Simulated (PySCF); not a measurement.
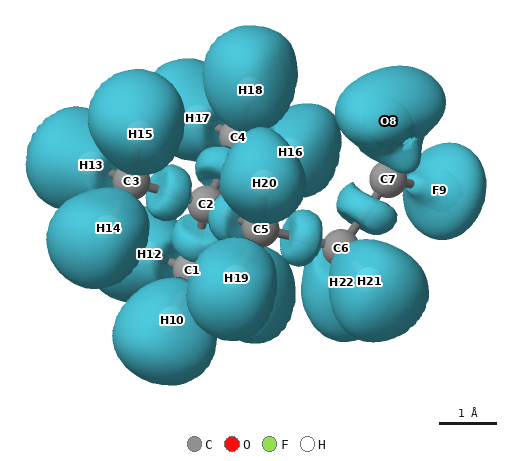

Figure. C7H13FO. Isosurface of the electron localisation function at 0.75 (cyan), seen across its widest extent. Core shells and regions of very low density are left out.

Geometry: GFN2-xTB.

Computed with PBE0/pcSseg-1, SCF density, gas phase, non-relativistic (PySCF).

```yaml
atoms:
  - { symbol: C, position_ang: [-1.3602, -0.7698, 0.9747] }
  - { symbol: C, position_ang: [-0.7107, 0.0342, -0.1552] }
  - { symbol: C, position_ang: [-1.7841, 0.8977, -0.8268] }
  - { symbol: C, position_ang: [-0.1207, -0.9223, -1.1919] }
  - { symbol: C, position_ang: [0.3673, 0.9848, 0.3992] }
  - { symbol: C, position_ang: [1.5867, 0.2933, 1.0157] }
  - { symbol: C, position_ang: [2.5641, -0.1558, -0.0161] }
  - { symbol: O, position_ang: [2.8741, 0.3337, -1.0428] }
  - { symbol: F, position_ang: [3.1999, -1.3056, 0.3842] }
  - { symbol: H, position_ang: [-1.7458, -0.1074, 1.7467] }
  - { symbol: H, position_ang: [-0.6554, -1.4603, 1.4309] }
  - { symbol: H, position_ang: [-2.1893, -1.3558, 0.5852] }
  - { symbol: H, position_ang: [-2.5854, 0.2743, -1.2162] }
  - { symbol: H, position_ang: [-2.2126, 1.6001, -0.1152] }
  - { symbol: H, position_ang: [-1.3588, 1.4627, -1.6529] }
  - { symbol: H, position_ang: [0.6100, -1.5927, -0.7440] }
  - { symbol: H, position_ang: [-0.9087, -1.5340, -1.6258] }
  - { symbol: H, position_ang: [0.3655, -0.3704, -1.9928] }
  - { symbol: H, position_ang: [-0.0934, 1.6196, 1.1583] }
  - { symbol: H, position_ang: [0.7180, 1.6306, -0.4082] }
  - { symbol: H, position_ang: [2.1241, 1.0109, 1.6445] }
  - { symbol: H, position_ang: [1.3050, -0.5484, 1.6475] }
```

Identify the bonds, lone pairs and shells in this picture.

At this value the surface marks out six regions between bonded C–C atoms (shared pairs), 13 regions around hydrogen nuclei, one region on F in which the atom's valence shell and bonds are merged and one region on O in which the atom's valence shell and bonds are merged.

Values along some short contacts:
C–O (1.18 Å): the ELF peaks at about 0.85 between the atoms: a short, multiple covalent bond. C–F (1.37 Å): the ELF peaks at about 0.80 between the atoms: a shared but strongly polarised pair.

Time and hardware: the PBE0/pcSseg-1 NMR shielding run behind this (22 atoms in its input) needed 54 s (wall time) on one thread of Arm Neoverse V1, with a peak memory of 1 GiB. The host was shared with other jobs.
